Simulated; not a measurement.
# Calculations on C2H6N2

## 1. Relaxation

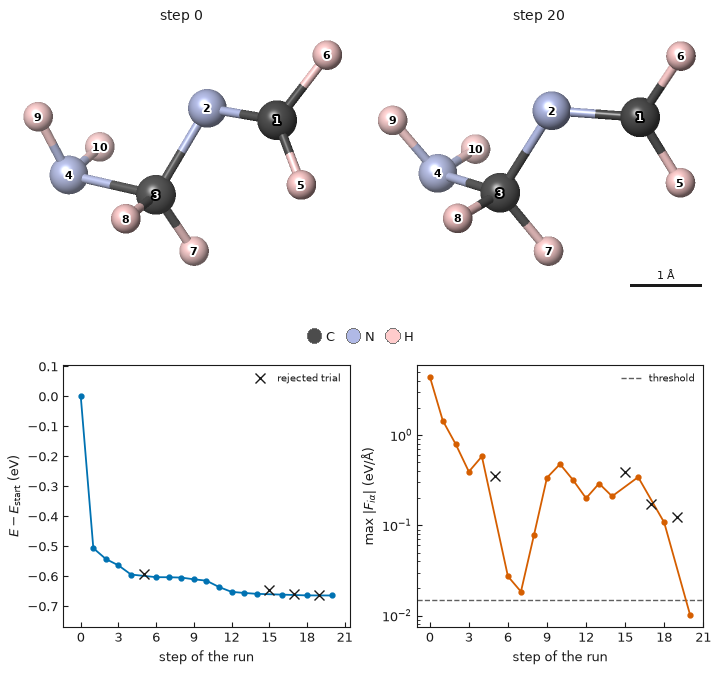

First and last geometry of a relaxation of C2H6N2, with the history of the run. Style: ball-and-stick. Shown at a tilt.

The run was meant to prepare an end point of a later path (inversion) calculation, from a guessed geometry; whether the relaxed structure still is that end point isn't judged here.

Level of theory: RKS PBE0/def2-SVP.

Input
```yaml
crystal:
  periodic: [false, false, false]
  atoms:
    - { symbol: C, position_ang: [-1.0555, 0.8454, -0.9495] }
    - { symbol: "N", position_ang: [-0.4392, 0.645, 0.1086] }
    - { symbol: C, position_ang: [0.3549, -0.539, -0.0097] }
    - { symbol: "N", position_ang: [1.151, -0.6831, 1.2593] }
    - { symbol: H, position_ang: [-1.0565, 0.2545, -1.8854] }
    - { symbol: H, position_ang: [-1.7677, 1.7844, -1.0057] }
    - { symbol: H, position_ang: [-0.195, -1.4293, -0.1806] }
    - { symbol: H, position_ang: [1.1628, -0.4276, -0.8081] }
    - { symbol: H, position_ang: [1.5712, 0.2016, 1.4685] }
    - { symbol: H, position_ang: [0.357, -0.703, 2.0055] }
basis:
  gaussian: { orbitals: def2-SVP }
hamiltonian:
  xc: pbe0
relax:
  f_tol: 0.015
  max_steps: 40
```

Run as
```bash
dft run input.yaml --threads 1 --pin off --max-ram 2048MiB --backend cpu --events-out ev --progress --plain --runs-dir out
```

**What do the curves and the structures tell?**

It converged. After 16 accepted moves (20 points after the start) the energy has fallen by 0.664 eV. Largest force component: 4.5 eV/Å at the start, 0.01 eV/Å at the end. The line search rejected the trial steps at points 5, 15, 17, 19 of the run, counted from 0. The atom that moves furthest after the best rigid fit is H5 (0.86 Å). By element the largest moves are H 0.86 Å, N 0.56 Å, C 0.25 Å. Some distances before and after: C1–H6 1.180 → 1.100 Å, N4–H10 1.090 → 1.019 Å, C3–N4 1.505 → 1.435 Å, C3–H7 1.060 → 1.110 Å. Among the angles between lasting bonds that change: C3–N4–H10 101.2° → 109.9°, C1–N2–C3 109.8° → 118.4°, N2–C3–N4 107.6° → 113.8°. Among other motions, groups turn about N2–C3 by about 50°.

## 2. Relaxation

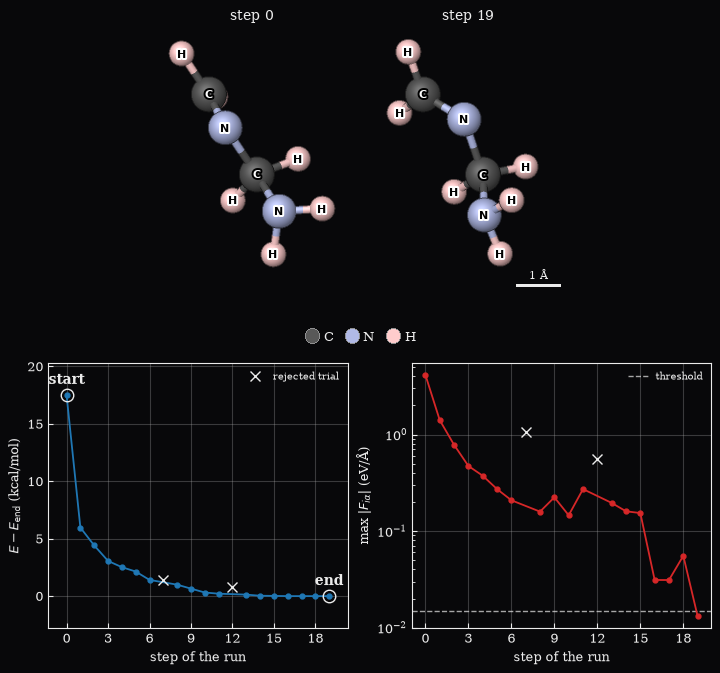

First and last geometry of a relaxation of C$_{2}$H$_{6}$N$_{2}$, with the history of the run. The picture is a ball-and-stick view, seen from a free direction.

The run was meant to prepare an end point of a later path (inversion) calculation, from a guessed geometry; whether the relaxed structure still is that end point isn't judged here.

Method: RKS PBE0/def2-SVP. (no spin polarisation; force threshold 0.015 eV/Å; at most 40 steps)

Q: Read the history and describe the run.

A: It converged. Over 17 accepted moves (19 points after the start) the energy falls by 17.5 kcal/mol. Largest force component: 4.1 eV/Å at the start, 0.013 eV/Å at the end. The line search rejected the trial steps at points 7, 12 of the run, counted from 0. The largest move after the best rigid fit is that of an H atom, 0.88 Å. By element the largest moves are H 0.88 Å, N 0.61 Å, C 0.28 Å. Among the contacts that change: C–H 1.180 → 1.100 Å, H–N 1.090 → 1.017 Å, C–N 1.505 → 1.444 Å, C–H 1.060 → 1.111 Å. Among the angles between lasting bonds that change: N–C–H 103.0° → 114.5°, C–N–H 101.2° → 110.2°, C–N–C 109.8° → 118.7°. Among other motions, groups turn about C–N by about 50°, C–N by about 50°. Cost: 59 s on 1 thread of Arm Neoverse V1, on a shared host, peak memory 0.16 GiB.

## 3. Path

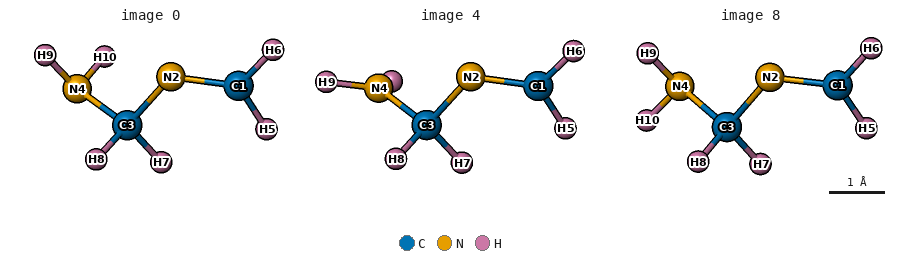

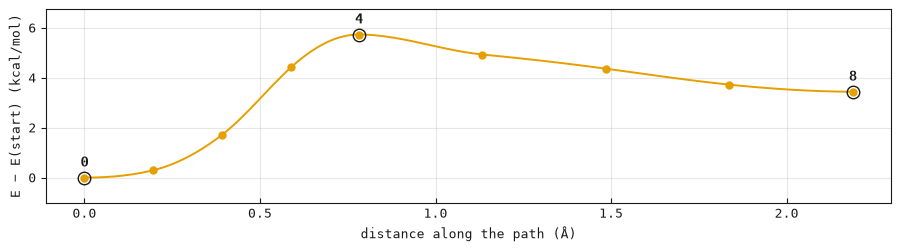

NEB run on C$_{2}$H$_{6}$N$_{2}$. Images are numbered from 0 (start) to 8 (end). Style: ball-and-stick. Shown at a tilt.

Method: RKS PBE0/def2-SVP. Run with 7 movable images; climbing image; force threshold 0.05 eV/Å; iteration limit 60; starting path by image-dependent pair potential.

What happens along the path, and what is the barrier?

Answer. Forward barrier 5.73 kcal/mol, backward barrier 2.29 kcal/mol, with image 4 at the top; the reaction energy is +3.44 kcal/mol. The motion is an umbrella inversion at N4. No bond forms or breaks between the ends. Among the angles between lasting bonds that change up to the highest image: C3–N4–H9 109.7° → 120.5°, H9–N4–H10 106.1° → 116.9°. The band converged in 19 iterations, with a climbing image at the top. At the top, the vibrational analysis gives one imaginary mode (520i cm⁻¹), as a transition state must have.

The run took 5.6 min on 1 thread of Arm Neoverse V1 (shared host), peak memory 0.25 GiB.
